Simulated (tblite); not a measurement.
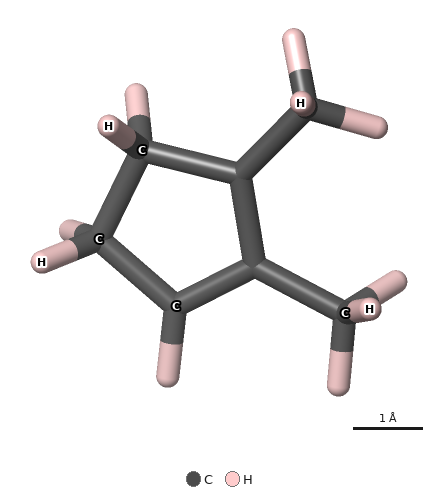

*The structure (stick view, seen at a tilt).*

Bond lengths as drawn: C–C 1.38 to 1.54 Å and C–H 1.07 to 1.09 Å.

**Frequency calculation of C7H11**

- system: C7H11, multiplicity 2, SMILES C[C]1CCC=C1C
- method: GFN2-xTB harmonic vibrations, gas phase (tblite 0.8.0)

It belongs to a series of runs on one base structure; here: H removed from sp3 C.

**The program's output**
```
mode    cm-1     km/mol
  1     -20.2      0.10
  2     103.1      0.28
  3     121.5      0.04
  4     210.7      0.76
  5     253.6      0.29
  6     260.5      5.48
  7     377.6      1.39
  8     501.9      1.62
  9     573.9      0.56
 10     635.0     12.86
 11     665.5      0.16
 12     796.7      3.06
 13     797.8      2.85
 14     954.2      1.03
 15     959.2      1.05
 16     975.1      1.53
 17    1009.2      7.00
 18    1016.7      9.02
 19    1033.7      2.90
 20    1085.7      5.77
 21    1105.1      2.04
 22    1128.2     23.72
 23    1170.7      0.21
 24    1205.1      8.29
 25    1246.2     17.98
 26    1282.1      0.10
 27    1303.5      5.22
 28    1399.3      2.11
 29    1402.1      3.28
 30    1415.8      7.37
 31    1459.8      0.51
 32    1475.0      6.71
 33    1476.8      4.49
 34    1483.9      0.82
 35    1488.6      2.96
 36    1493.7      5.16
 37    1556.7      6.27
 38    2897.8      0.05
 39    2916.2     69.12
 40    2931.4     41.33
 41    2937.2     55.69
 42    2949.5     60.19
 43    3001.6     47.16
 44    3003.2     30.74
 45    3016.7     23.73
 46    3031.2     30.65
 47    3046.2     27.67
 48    3135.8     37.16
```

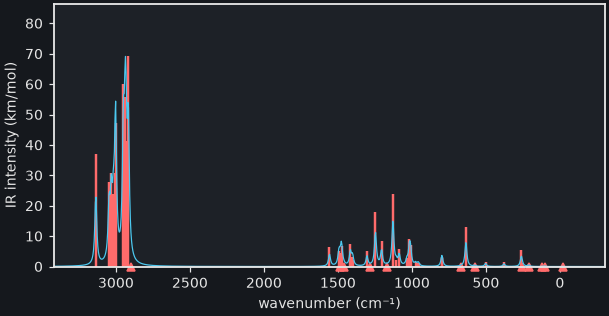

*Harmonic infrared spectrum, unscaled: sticks (degenerate modes added up, dark ones marked on the axis) with a Lorentzian envelope of 16 cm⁻¹ full width, scaled to the tallest stick; imaginary modes are drawn at negative wavenumbers.*

48 modes from 20i to 3136 cm⁻¹, 1 imaginary beyond 8i (20i cm⁻¹): not a clean minimum; so soft a mode can be a shallow saddle, an incomplete relaxation or noise of the force constants. The strongest line is at 2916 cm⁻¹ (69 km/mol).

This output came from the following input.

**Input file**
```
{"job": {"kind": "ir", "xc": "GFN2-xTB", "basis": "xTB"}, "charge": 0, "multiplicity": 2}
C      0.195018     2.054158    -0.105545
C     -0.187814     0.622302    -0.041607
C     -1.618252     0.179381     0.027093
C     -1.541753    -1.355277     0.105794
C     -0.076771    -1.642402     0.088013
C      0.655395    -0.479272     0.001361
C      2.148351    -0.410170    -0.042297
H     -0.515751     2.614792    -0.712604
H      0.194439     2.503211     0.892441
H      1.191648     2.175042    -0.524367
H     -2.121328     0.607790     0.899631
H     -2.175591     0.515519    -0.852685
H     -2.012512    -1.741213     1.015133
H     -2.050836    -1.830869    -0.738409
H      0.321297    -2.638596     0.141761
H      2.526936     0.200681     0.775992
H      2.577142    -1.405718     0.037088
H      2.481623     0.036961    -0.978450
```

The first line tells a small driver script what to run in tblite; the rest is the geometry in Å.

Command:
```bash
OMP_NUM_THREADS=1 python <driver script> task.json out
```

**Summary**

```csv
quantity,value
outcome,converged
total energy,−558.9278 eV
zero-point energy,97.6270 kcal/mol
hardware,"1 CPU thread, shared host"
peak memory,0.18 GiB
```

The GFN2-xTB harmonic vibrations run behind this (18 atoms in its input) took 0.4 s (wall time) on one thread of Arm Neoverse V2. The machine was shared with other jobs.
